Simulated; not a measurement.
Geometry relaxation of ZnF₂ (part 1 of 2)

The run: geometry relaxation of ZnF₂ (Pnnm, 6 atoms in the cell). Method and program: DFT PBEsol, scalar-relativistic, plane waves, PAW, no spin polarisation.

The structure was built on a prototype by a generator; it need not be a known phase. Figures and captions count atoms from 1; the log counts them from 0 in places.

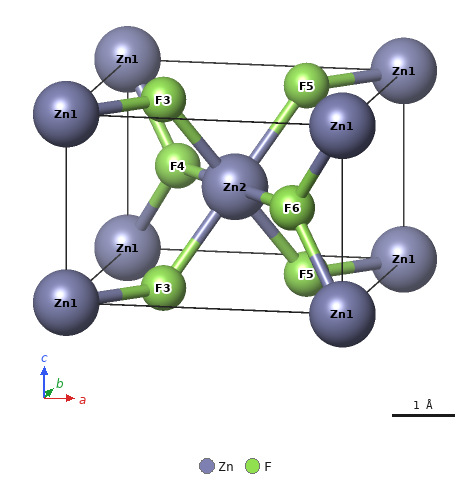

Figure 1. The structure as given in the input (ball-and-stick view of the cell of the calculation, seen slightly off an axis; atoms are numbered from 1 in the order of the input).

## Input file
```yaml
crystal:
  lattice:
    - [4.5612482169, 0.0, 0.0]
    - [0.0, 4.6791754503, 0.0]
    - [0.0, 0.0, 3.099269292]
  atoms:
    - { symbol: Zn, position: [0.0, 0.0, 0.0] }
    - { symbol: Zn, position: [0.5, 0.5, 0.5] }
    - { symbol: F, position: [0.2795948396, 0.3260166787, 0.0] }
    - { symbol: F, position: [0.2204051604, 0.8260166787, 0.5] }
    - { symbol: F, position: [0.7204051604, 0.6739833213, 0.0] }
    - { symbol: F, position: [0.7795948396, 0.1739833213, 0.5] }
basis:
  ecutwfc: 420
kpoints:
  mp_grid: { grid: [6, 6, 8] }
hamiltonian:
  xc: pbesol
scf:
  occupations: { method: fixed }
output:
  forces: true
  stress: true
  eigenvalues: true
  write_density: true
  write_potential: true
  elf: true
  volumetric_format: npy
relax:
  adjacent_minimum: "off"
  f_tol: 0.002
  max_steps: 60
  cell: { stress_tol: 0.02, p_target: 5.4 }
```

Hardware: 2 threads of AMD EPYC (Zen 3), 189 GiB of memory available, shared host.

Command:
```bash
dft run input.yaml --threads 2 --pin off --max-ram 5120MiB --backend cpu --events-out ev --progress --plain --runs-dir out
```

## Log
```
Engine: dft, x86_64-unknown-linux-gnu
Pseudopotentials: kind: paw
Pseudopotential: Zn, paw, valence charge 12, recommended cutoff 420 eV (normal), Zn.paw
Pseudopotential: F, paw, valence charge 7, recommended cutoff 420 eV (normal), F.paw
Functional definition: PBEsol
  exchange = pbesol_x
  correlation = pbesol_c
Crystal: 6 atoms, lattice volume = 66.147 Å³
Basis set: ecut = 420 eV, 1271 PW (Γ), exchange–correlation on 64×64×48 points (8 copies of the dense FFT grid, shifted against one another)
Bands: 32, of which v1, the nominal top of the filled ones, is band 26 counted from 1 (25 counted from 0)
Symmetry: 8 space group operations
Space group: Pnnm (ITA 58), of the structure as read, at distance tolerance 4.0e-5 Å
k-points: 80 of 288
Non-local potential: Zn, projectors of the file, l = 0: 2, l = 1: 2, l = 2: 3, l = 3: 1
Non-local potential: F, projectors of the file, l = 0: 2, l = 1: 2, l = 2: 1
PAW form: soft (Blöchl's): semilocal exchange-correlation on the pseudo side does not see the compensation charge
PAW frozen core: Zn, regenerated for the run's functional, and the local potential with it (the file was generated under x = pbe(κ = 0.804, μ = 0.2195149727645171), c = pbe(β = 0.06672455060314922))
PAW frozen core: F, regenerated for the run's functional, and the local potential with it (the file was generated under x = pbe(κ = 0.804, μ = 0.2195149727645171), c = pbe(β = 0.06672455060314922))
PAW one-centre angular grid: Zn, 590 points (default); XC on 64 Gauss nodes
PAW one-centre angular grid: F, 110 points (default); XC on 64 Gauss nodes
Initial density: superposition of atomic densities (neutral atoms: chi_scale 0, normalization atom), corrected by the library's trained network
Initial wavefunctions: pseudopotential atomic-orbital guess
Functional: x = pbesol(κ = 0.804, μ = 0.12345679012345678), c = pbesol(β = 0.046)
SCF iter   1: F=—  HF=-9766.138855 eV  |F-HF|=—  |Δ(HF+E_count)|=         —  Δρ=1.66e-2  dr2=1.10e-1  ethr=1.77e-3  ⟨swp⟩=5.2  Hψ=9638  notcnv=0  defer=314
preconditioner: auto → Resta (q_TF=auto, 2.621 Å⁻¹)  ε∞=5.1  [insulator: Δε(μ)=3.390 eV  Ē_g=16.328 eV  n_scr=18 (ndim 8)  ℏωp=32.9 eV  f_vac=0.101  ε∞_Penn≈5.1]
SCF iter   2: F=—  HF=-9766.105244 eV  |F-HF|=—  |Δ(HF+E_count)|=   3.36e-2  Δρ=2.17e-3  dr2=1.38e-3  ethr=2.11e-4  ⟨swp⟩=2.6  Hψ=5290  notcnv=0  defer=319
SCF iter   3: F=—  HF=-9766.105367 eV  |F-HF|=—  |Δ(HF+E_count)|=   1.23e-4  Δρ=1.20e-3  dr2=5.14e-4  ethr=2.65e-6  ⟨swp⟩=1.1  Hψ=2423  notcnv=0  defer=319
SCF iter   4: F=—  HF=-9766.105440 eV  |F-HF|=—  |Δ(HF+E_count)|=   7.31e-5  Δρ=1.21e-4  dr2=7.17e-6  ethr=9.88e-7  ⟨swp⟩=2.0  Hψ=2948  notcnv=0  defer=319
SCF iter   5: F=—  HF=-9766.105387 eV  |F-HF|=—  |Δ(HF+E_count)|=   5.31e-5  Δρ=1.18e-4  dr2=4.71e-6  ethr=1.38e-8  ⟨swp⟩=2.0  Hψ=4171  notcnv=0  defer=149
SCF iter   6: F=—  HF=-9766.105386 eV  |F-HF|=—  |Δ(HF+E_count)|=   9.91e-7  Δρ=1.42e-5  dr2=1.16e-7  ethr=9.06e-9  ⟨swp⟩=2.0  Hψ=4171  notcnv=0  defer=149
SCF iter   7: F=-9766.105386 eV  HF=-9766.105386 eV  |F-HF|=2.22e-8  |Δ(HF+E_count)|=   1.38e-7  Δρ=4.59e-6  dr2=1.16e-8  ethr=1.92e-10  ⟨swp⟩=12.5  Hψ=19214  notcnv=0
SCF 1 converged in 7 iterations: F = -9766.105386 eV  dr2 = 1.16e-8
  greatest PAW one-centre occupation: 0.995 electrons in one spin orbital (limit 2), on the Zn atom at site 0 (counted from 0), in its partial waves of l = 2
relax step   1: F+E_penalty+E_count = -9766.10538625 eV  Δ(F+E_penalty+E_count) = +0.000e0 eV  max|allowed force component| = 9.683e-3 eV/Å  Δτ_max = 0.0000 Å  P = +5.404 GPa  Ω = 66.147 Å³  (7 SCF iters, dr2 threshold 1.00e-7 eV, accepted)
Crystal: 6 atoms, lattice volume = 66.137 Å³
Initial density: handed on by an earlier stage of this run
Initial wavefunctions: those handed on with the density
iter 1 solved again at ethr=1.68e-8 eV; its pass at ethr=3.10e-3 eV (dr2=8.75e-6 eV) is discarded
SCF iter   1: F=—  HF=-9766.105216 eV  |F-HF|=—  |Δ(HF+E_count)|=         —  Δρ=2.35e-4  dr2=8.96e-6  ethr=1.68e-8  ⟨swp⟩=2.0  Hψ=10424  notcnv=0  defer=212
preconditioner: auto → Resta (q_TF=auto, 2.621 Å⁻¹)  ε∞=5.0  [insulator: Δε(μ)=3.492 eV  Ē_g=16.401 eV  n_scr=18 (ndim 8)  ℏωp=32.9 eV  f_vac=0.094  ε∞_Penn≈5.0]
SCF iter   2: F=—  HF=-9766.105146 eV  |F-HF|=—  |Δ(HF+E_count)|=   7.05e-5  Δρ=1.09e-4  dr2=1.87e-6  ethr=1.68e-8  ⟨swp⟩=2.0  Hψ=4482  notcnv=0  defer=211
SCF iter   3: F=—  HF=-9766.105146 eV  |F-HF|=—  |Δ(HF+E_count)|=   1.52e-7  Δρ=1.92e-5  dr2=1.12e-7  ethr=3.59e-9  ⟨swp⟩=2.0  Hψ=4434  notcnv=0  defer=215
SCF iter   4: F=-9766.105146 eV  HF=-9766.105146 eV  |F-HF|=1.19e-8  |Δ(HF+E_count)|=   2.86e-8  Δρ=8.58e-6  dr2=1.74e-8  ethr=3.64e-11  ⟨swp⟩=10.9  Hψ=18158  notcnv=0
SCF 2 converged in 4 iterations: F = -9766.105146 eV  dr2 = 1.74e-8
relax step   2: F+E_penalty+E_count = -9766.10514561 eV  Δ(F+E_penalty+E_count) = +2.406e-4 eV  max|allowed force component| = 8.009e-3 eV/Å  Δτ_max = 0.0011 Å  P = +5.406 GPa  Ω = 66.137 Å³  energy of the carried Pulay correction = +6.370e-5 eV  (4 SCF iters, dr2 threshold 1.89e-8 eV, accepted)
Crystal: 6 atoms, lattice volume = 66.086 Å³
iter 1 solved again at ethr=6.46e-7 eV; its pass at ethr=3.10e-3 eV (dr2=3.36e-4 eV) is discarded
SCF iter   1: F=—  HF=-9766.104046 eV  |F-HF|=—  |Δ(HF+E_count)|=         —  Δρ=1.44e-3  dr2=3.46e-4  ethr=6.46e-7  ⟨swp⟩=2.0  Hψ=10216  notcnv=0  defer=320
preconditioner: auto → Resta (q_TF=auto, 2.621 Å⁻¹)  ε∞=5.0  [insulator: Δε(μ)=3.488 eV  Ē_g=16.402 eV  n_scr=18 (ndim 8)  ℏωp=32.9 eV  f_vac=0.091  ε∞_Penn≈5.0]
SCF iter   2: F=—  HF=-9766.103946 eV  |F-HF|=—  |Δ(HF+E_count)|=   9.97e-5  Δρ=6.40e-4  dr2=6.63e-5  ethr=6.46e-7  ⟨swp⟩=2.1  Hψ=4498  notcnv=0  defer=248
SCF iter   3: F=—  HF=-9766.103865 eV  |F-HF|=—  |Δ(HF+E_count)|=   8.15e-5  Δρ=1.00e-4  dr2=2.57e-6  ethr=1.27e-7  ⟨swp⟩=2.0  Hψ=4478  notcnv=0  defer=149
SCF iter   4: F=—  HF=-9766.103865 eV  |F-HF|=—  |Δ(HF+E_count)|=   5.46e-7  Δρ=4.48e-5  dr2=3.34e-7  ethr=4.94e-9  ⟨swp⟩=2.0  Hψ=4153  notcnv=0  defer=149
SCF iter   5: F=—  HF=-9766.103866 eV  |F-HF|=—  |Δ(HF+E_count)|=   3.16e-7  Δρ=1.50e-5  dr2=8.92e-8  ethr=6.42e-10  ⟨swp⟩=2.0  Hψ=4153  notcnv=0  defer=149
SCF iter   6: F=—  HF=-9766.103866 eV  |F-HF|=—  |Δ(HF+E_count)|=   1.30e-8  Δρ=3.88e-6  dr2=1.13e-8  ethr=1.72e-10  ⟨swp⟩=2.0  Hψ=4168  notcnv=0  defer=149
SCF iter   7: F=-9766.103866 eV  HF=-9766.103866 eV  |F-HF|=8.09e-10  |Δ(HF+E_count)|=   1.72e-8  Δρ=6.91e-7  dr2=4.38e-10  ethr=1.51e-11  ⟨swp⟩=11.2  Hψ=16291  notcnv=0
SCF 3 converged in 7 iterations: F = -9766.103866 eV  dr2 = 4.38e-10
  greatest PAW one-centre occupation: 0.995 electrons in one spin orbital (limit 2), on the Zn atom at site 1 (counted from 0), in its partial waves of l = 2
relax step   3: F+E_penalty+E_count = -9766.10386558 eV  Δ(F+E_penalty+E_count) = +1.280e-3 eV  max|allowed force component| = 2.016e-3 eV/Å  Δτ_max = 0.0075 Å  P = +5.396 GPa  Ω = 66.086 Å³  energy of the carried Pulay correction = +3.610e-4 eV  (7 SCF iters, dr2 threshold 7.83e-9 eV, accepted)
Crystal: 6 atoms, lattice volume = 66.021 Å³
iter 1 solved again at ethr=3.13e-7 eV; its pass at ethr=3.10e-3 eV (dr2=1.63e-4 eV) is discarded
SCF iter   1: F=—  HF=-9766.102183 eV  |F-HF|=—  |Δ(HF+E_count)|=         —  Δρ=9.75e-4  dr2=1.68e-4  ethr=3.13e-7  ⟨swp⟩=2.7  Hψ=10068  notcnv=0  defer=320
preconditioner: auto → Resta (q_TF=auto, 2.622 Å⁻¹)  ε∞=5.0  [insulator: Δε(μ)=3.493 eV  Ē_g=16.406 eV  n_scr=18 (ndim 8)  ℏωp=33.0 eV  f_vac=0.090  ε∞_Penn≈5.0]
SCF iter   2: F=—  HF=-9766.102135 eV  |F-HF|=—  |Δ(HF+E_count)|=   4.73e-5  Δρ=4.31e-4  dr2=3.14e-5  ethr=3.13e-7  ⟨swp⟩=2.2  Hψ=4501  notcnv=0  defer=151
SCF iter   3: F=—  HF=-9766.102067 eV  |F-HF|=—  |Δ(HF+E_count)|=   6.81e-5  Δρ=8.86e-5  dr2=2.76e-6  ethr=6.03e-8  ⟨swp⟩=2.0  Hψ=4463  notcnv=0  defer=150
SCF iter   4: F=—  HF=-9766.102064 eV  |F-HF|=—  |Δ(HF+E_count)|=   3.27e-6  Δρ=3.67e-5  dr2=2.73e-7  ethr=5.31e-9  ⟨swp⟩=2.0  Hψ=4160  notcnv=0  defer=150
SCF iter   5: F=—  HF=-9766.102064 eV  |F-HF|=—  |Δ(HF+E_count)|=   2.07e-7  Δρ=9.68e-6  dr2=5.03e-8  ethr=5.26e-10  ⟨swp⟩=2.0  Hψ=4089  notcnv=0  defer=150
SCF iter   6: F=—  HF=-9766.102064 eV  |F-HF|=—  |Δ(HF+E_count)|=   2.50e-9  Δρ=3.76e-6  dr2=6.74e-9  ethr=9.67e-11  ⟨swp⟩=2.0  Hψ=4295  notcnv=0  defer=150
SCF iter   7: F=—  HF=-9766.102064 eV  |F-HF|=—  |Δ(HF+E_count)|=   6.57e-9  Δρ=6.48e-7  dr2=3.99e-10  ethr=1.30e-11  ⟨swp⟩=2.0  Hψ=3676  notcnv=0  defer=150
SCF iter   8: F=-9766.102064 eV  HF=-9766.102064 eV  |F-HF|=4.00e-11  |Δ(HF+E_count)|=  6.48e-10  Δρ=1.70e-7  dr2=2.40e-11  ethr=1.00e-12  ⟨swp⟩=10.0  Hψ=14974  notcnv=0
SCF 4 converged in 8 iterations: F = -9766.102064 eV  dr2 = 2.40e-11
relax step   4: F+E_penalty+E_count = -9766.10206406 eV  Δ(F+E_penalty+E_count) = +1.802e-3 eV  max|allowed force component| = 2.884e-3 eV/Å  Δτ_max = 0.0051 Å  P = +5.478 GPa  Ω = 66.021 Å³  energy of the carried Pulay correction = +7.465e-4 eV  (8 SCF iters, dr2 threshold 2.54e-10 eV, accepted)
Crystal: 6 atoms, lattice volume = 66.058 Å³
iter 1 solved again at ethr=3.71e-8 eV; its pass at ethr=3.10e-3 eV (dr2=1.93e-5 eV) is discarded
SCF iter   1: F=—  HF=-9766.103159 eV  |F-HF|=—  |Δ(HF+E_count)|=         —  Δρ=3.18e-4  dr2=1.95e-5  ethr=3.71e-8  ⟨swp⟩=2.0  Hψ=10055  notcnv=0  defer=245
preconditioner: auto → Resta (q_TF=auto, 2.622 Å⁻¹)  ε∞=5.0  [insulator: Δε(μ)=3.487 eV  Ē_g=16.397 eV  n_scr=18 (ndim 8)  ℏωp=32.9 eV  f_vac=0.090  ε∞_Penn≈5.0]
SCF iter   2: F=—  HF=-9766.103092 eV  |F-HF|=—  |Δ(HF+E_count)|=   6.71e-5  Δρ=1.42e-4  dr2=3.52e-6  ethr=3.71e-8  ⟨swp⟩=2.4  Hψ=4262  notcnv=0  defer=243
SCF iter   3: F=—  HF=-9766.103091 eV  |F-HF|=—  |Δ(HF+E_count)|=   7.38e-7  Δρ=3.75e-5  dr2=5.74e-7  ethr=6.76e-9  ⟨swp⟩=2.0  Hψ=4333  notcnv=0  defer=244
SCF iter   4: F=—  HF=-9766.103091 eV  |F-HF|=—  |Δ(HF+E_count)|=   2.29e-7  Δρ=1.43e-5  dr2=6.11e-8  ethr=1.10e-9  ⟨swp⟩=2.0  Hψ=4147  notcnv=0  defer=245
SCF iter   5: F=-9766.103091 eV  HF=-9766.103091 eV  |F-HF|=3.13e-9  |Δ(HF+E_count)|=   2.53e-8  Δρ=4.97e-6  dr2=9.51e-9  ethr=4.11e-11  ⟨swp⟩=10.6  Hψ=17986  notcnv=0
SCF 5 converged in 5 iterations: F = -9766.103091 eV  dr2 = 9.51e-9
relax step   5: F+E_penalty+E_count = -9766.10309069 eV  Δ(F+E_penalty+E_count) = -1.027e-3 eV  max|allowed force component| = 1.110e-3 eV/Å  Δτ_max = 0.0016 Å  P = +5.373 GPa  Ω = 66.058 Å³  energy of the carried Pulay correction = +5.302e-4 eV  (5 SCF iters, dr2 threshold 2.14e-8 eV, accepted)
Crystal: 6 atoms, lattice volume = 66.052 Å³
iter 1 solved again at ethr=1.30e-8 eV; its pass at ethr=3.10e-3 eV (dr2=6.75e-6 eV) is discarded
SCF iter   1: F=—  HF=-9766.103003 eV  |F-HF|=—  |Δ(HF+E_count)|=         —  Δρ=2.03e-4  dr2=6.86e-6  ethr=1.30e-8  ⟨swp⟩=2.8  Hψ=10060  notcnv=0  defer=149
preconditioner: auto → Resta (q_TF=auto, 2.622 Å⁻¹)  ε∞=5.0  [insulator: Δε(μ)=3.490 eV  Ē_g=16.401 eV  n_scr=18 (ndim 8)  ℏωp=32.9 eV  f_vac=0.090  ε∞_Penn≈5.0]
SCF iter   2: F=—  HF=-9766.102938 eV  |F-HF|=—  |Δ(HF+E_count)|=   6.50e-5  Δρ=8.91e-5  dr2=1.28e-6  ethr=1.30e-8  ⟨swp⟩=2.1  Hψ=4500  notcnv=0  defer=149
SCF iter   3: F=—  HF=-9766.102938 eV  |F-HF|=—  |Δ(HF+E_count)|=   1.31e-7  Δρ=1.33e-5  dr2=3.81e-8  ethr=2.47e-9  ⟨swp⟩=2.0  Hψ=4480  notcnv=0  defer=149
SCF iter   4: F=—  HF=-9766.102938 eV  |F-HF|=—  |Δ(HF+E_count)|=   1.26e-8  Δρ=6.49e-6  dr2=5.02e-9  ethr=7.21e-12  ⟨swp⟩=10.2  Hψ=17701  notcnv=0
SCF iter   5: F=-9766.102938 eV  HF=-9766.102938 eV  |F-HF|=7.42e-10  |Δ(HF+E_count)|=   5.60e-9  Δρ=2.25e-6  dr2=1.68e-9  ethr=7.21e-12  ⟨swp⟩=6.5  Hψ=13416  notcnv=0
SCF 6 converged in 5 iterations: F = -9766.102938 eV  dr2 = 1.68e-9
relax step   6: F+E_penalty+E_count = -9766.10293823 eV  Δ(F+E_penalty+E_count) = +1.525e-4 eV  max|allowed force component| = 4.435e-4 eV/Å  Δτ_max = 0.0011 Å  P = +5.403 GPa  Ω = 66.052 Å³  energy of the carried Pulay correction = +5.631e-4 eV  (5 SCF iters, dr2 threshold 3.75e-9 eV, accepted)
Initial wavefunctions: pseudopotential atomic-orbital guess (no wavefunctions were taken with the density)
iter 1 solved again at ethr=8.51e-8 eV; its pass at ethr=3.10e-3 eV (dr2=4.43e-5 eV) is discarded
SCF iter   1: F=—  HF=-9766.102547 eV  |F-HF|=—  |Δ(HF+E_count)|=         —  Δρ=3.13e-5  dr2=8.84e-8  ethr=8.51e-8  ⟨swp⟩=3.0  Hψ=15786  notcnv=0  defer=317
preconditioner: auto → Resta (q_TF=auto, 2.622 Å⁻¹)  ε∞=5.0  [insulator: Δε(μ)=3.489 eV  Ē_g=16.401 eV  n_scr=18 (ndim 8)  ℏωp=32.9 eV  f_vac=0.090  ε∞_Penn≈5.0]
SCF iter   2: F=—  HF=-9766.102485 eV  |F-HF|=—  |Δ(HF+E_count)|=   6.26e-5  Δρ=1.54e-5  dr2=2.42e-8  ethr=1.70e-10  ⟨swp⟩=2.0  Hψ=4491  notcnv=0  defer=309
SCF iter   3: F=—  HF=-9766.102485 eV  |F-HF|=—  |Δ(HF+E_count)|=   5.20e-8  Δρ=4.20e-6  dr2=1.92e-9  ethr=4.65e-11  ⟨swp⟩=2.0  Hψ=4136  notcnv=0  defer=309
SCF iter   4: F=—  HF=-9766.102485 eV  |F-HF|=—  |Δ(HF+E_count)|=   2.25e-9  Δρ=6.88e-7  dr2=1.43e-10  ethr=3.68e-12  ⟨swp⟩=2.0  Hψ=4491  notcnv=0  defer=309
SCF iter   5: F=—  HF=-9766.102485 eV  |F-HF|=—  |Δ(HF+E_count)|=  4.73e-11  Δρ=1.98e-7  dr2=1.58e-11  ethr=1.00e-12  ⟨swp⟩=2.8  Hψ=4205  notcnv=0  defer=309
SCF iter   6: F=-9766.102485 eV  HF=-9766.102485 eV  |F-HF|=1.82e-12  |Δ(HF+E_count)|=  2.73e-11  Δρ=6.24e-8  dr2=1.70e-12  ethr=1.00e-12  ⟨swp⟩=9.8  Hψ=14093  notcnv=0
SCF 7 converged in 6 iterations: F = -9766.102485 eV  dr2 = 1.70e-12
relax step   7: F+E_penalty+E_count = -9766.10248480 eV  Δ(F+E_penalty+E_count) = +4.534e-4 eV  max|allowed force component| = 4.478e-4 eV/Å  Δτ_max = 0.0000 Å  P = +5.388 GPa  Ω = 66.052 Å³  stress off target by 4.06e-2 GPa  SCF on the basis re-selected at this cell (its energy is not comparable with the rows above)  (6 SCF iters)
basis re-selected at this cell: Δ(F+E_penalty+E_count) = +4.534e-4 eV, ΔP = -0.015 GPa vs the last step (what re-selecting the basis moved, of the pressure what is left beyond the Pulay correction that the steps carried, after the strain that the cell walked since its last selection, with what the two solves' SCF thresholds leave and, on support functions, any second-order correction that the steps lacked; it is no measure of the basis error at this ecutwfc). This SCF's stress stands 4.06e-2 GPa from its target on what of the cell is left free (relax.cell.stress_tol is 2.00e-2 GPa) and its largest allowed force component is 4.48e-4 eV/Å (relax.f_tol is 2.00e-3 eV/Å): not within both, so this SCF does not close the relaxation
Crystal: 6 atoms, lattice volume = 66.035 Å³
iter 1 solved again at ethr=2.44e-8 eV; its pass at ethr=3.10e-3 eV (dr2=1.27e-5 eV) is discarded
SCF iter   1: F=—  HF=-9766.102076 eV  |F-HF|=—  |Δ(HF+E_count)|=         —  Δρ=2.73e-4  dr2=1.30e-5  ethr=2.44e-8  ⟨swp⟩=2.0  Hψ=10382  notcnv=0  defer=218
preconditioner: auto → Resta (q_TF=auto, 2.622 Å⁻¹)  ε∞=5.0  [insulator: Δε(μ)=3.490 eV  Ē_g=16.402 eV  n_scr=18 (ndim 8)  ℏωp=33.0 eV  f_vac=0.090  ε∞_Penn≈5.0]
SCF iter   2: F=—  HF=-9766.102012 eV  |F-HF|=—  |Δ(HF+E_count)|=   6.47e-5  Δρ=1.23e-4  dr2=2.53e-6  ethr=2.44e-8  ⟨swp⟩=2.3  Hψ=4526  notcnv=0  defer=149
SCF iter   3: F=—  HF=-9766.102009 eV  |F-HF|=—  |Δ(HF+E_count)|=   2.23e-6  Δρ=2.52e-5  dr2=2.20e-7  ethr=4.87e-9  ⟨swp⟩=2.0  Hψ=4452  notcnv=0  defer=149
SCF iter   4: F=—  HF=-9766.102009 eV  |F-HF|=—  |Δ(HF+E_count)|=   8.01e-8  Δρ=1.06e-5  dr2=2.62e-8  ethr=4.24e-10  ⟨swp⟩=2.0  Hψ=4154  notcnv=0  defer=149
SCF iter   5: F=—  HF=-9766.102009 eV  |F-HF|=—  |Δ(HF+E_count)|=   2.39e-8  Δρ=3.06e-6  dr2=4.96e-9  ethr=7.94e-12  ⟨swp⟩=10.4  Hψ=17260  notcnv=0
SCF iter   6: F=-9766.102009 eV  HF=-9766.102009 eV  |F-HF|=7.49e-10  |Δ(HF+E_count)|=  6.51e-10  Δρ=1.18e-6  dr2=6.48e-10  ethr=7.94e-12  ⟨swp⟩=6.4  Hψ=13380  notcnv=0
SCF 8 converged in 6 iterations: F = -9766.102009 eV  dr2 = 6.48e-10
relax step   8: F+E_penalty+E_count = -9766.10200923 eV  Δ(F+E_penalty+E_count) = +4.756e-4 eV  max|allowed force component| = 3.930e-4 eV/Å  Δτ_max = 0.0014 Å  P = +5.402 GPa  Ω = 66.035 Å³  energy of the carried Pulay correction = +1.029e-4 eV  (6 SCF iters, dr2 threshold 4.13e-9 eV, accepted)
iter 1 solved again at ethr=7.98e-8 eV; its pass at ethr=3.10e-3 eV (dr2=4.15e-5 eV) is discarded
SCF iter   1: F=—  HF=-9766.101991 eV  |F-HF|=—  |Δ(HF+E_count)|=         —  Δρ=8.85e-6  dr2=7.50e-9  ethr=7.98e-8  ⟨swp⟩=3.0  Hψ=15795  notcnv=0  defer=318
eigensolver tolerance schedule: the retry pair's looser diagonalisation over-reported the residual by 5538.04 of it (diagonalisation noise at 0.17 of the residual, at the tolerance the schedule requests for it); recorded, not acted on — ethr = c·dr2/N_el stays at c = 1.0e-1
preconditioner: auto → Resta (q_TF=auto, 2.622 Å⁻¹)  ε∞=5.0  [insulator: Δε(μ)=3.489 eV  Ē_g=16.402 eV  n_scr=18 (ndim 8)  ℏωp=33.0 eV  f_vac=0.091  ε∞_Penn≈5.0]
SCF iter   2: F=—  HF=-9766.101929 eV  |F-HF|=—  |Δ(HF+E_count)|=   6.24e-5  Δρ=4.14e-6  dr2=1.78e-9  ethr=1.44e-11  ⟨swp⟩=3.0  Hψ=5216  notcnv=0  defer=308
SCF iter   3: F=—  HF=-9766.101929 eV  |F-HF|=—  |Δ(HF+E_count)|=   4.89e-9  Δρ=8.32e-7  dr2=1.90e-10  ethr=3.42e-12  ⟨swp⟩=2.0  Hψ=4061  notcnv=0  defer=308
SCF iter   4: F=—  HF=-9766.101929 eV  |F-HF|=—  |Δ(HF+E_count)|=  1.73e-10  Δρ=2.99e-7  dr2=3.79e-11  ethr=1.00e-12  ⟨swp⟩=2.2  Hψ=4101  notcnv=0  defer=308
SCF iter   5: F=—  HF=-9766.101929 eV  |F-HF|=—  |Δ(HF+E_count)|=  3.46e-11  Δρ=1.36e-7  dr2=1.10e-11  ethr=1.00e-12  ⟨swp⟩=9.9  Hψ=14169  notcnv=0
SCF iter   6: F=-9766.101929 eV  HF=-9766.101929 eV  |F-HF|=0.00e0  |Δ(HF+E_count)|=  1.27e-11  Δρ=9.38e-8  dr2=4.18e-12  ethr=1.00e-12  ⟨swp⟩=5.0  Hψ=10850  notcnv=0
SCF 9 converged in 6 iterations: F = -9766.101929 eV  dr2 = 4.18e-12
relax step   9: F+E_penalty+E_count = -9766.10192913 eV  Δ(F+E_penalty+E_count) = +8.010e-5 eV  max|allowed force component| = 3.956e-4 eV/Å  Δτ_max = 0.0000 Å  P = +5.401 GPa  Ω = 66.035 Å³  stress off target by 1.46e-2 GPa  SCF on the basis re-selected at this cell (its energy is not comparable with the rows above)  (6 SCF iters)
```

Time and hardware: the PBEsol cell relaxation behind this (6 atoms in its input) took 95 s of wall time on 2 threads of AMD EPYC (Zen 3). The machine was shared, so the time is rough. The program was a development build.
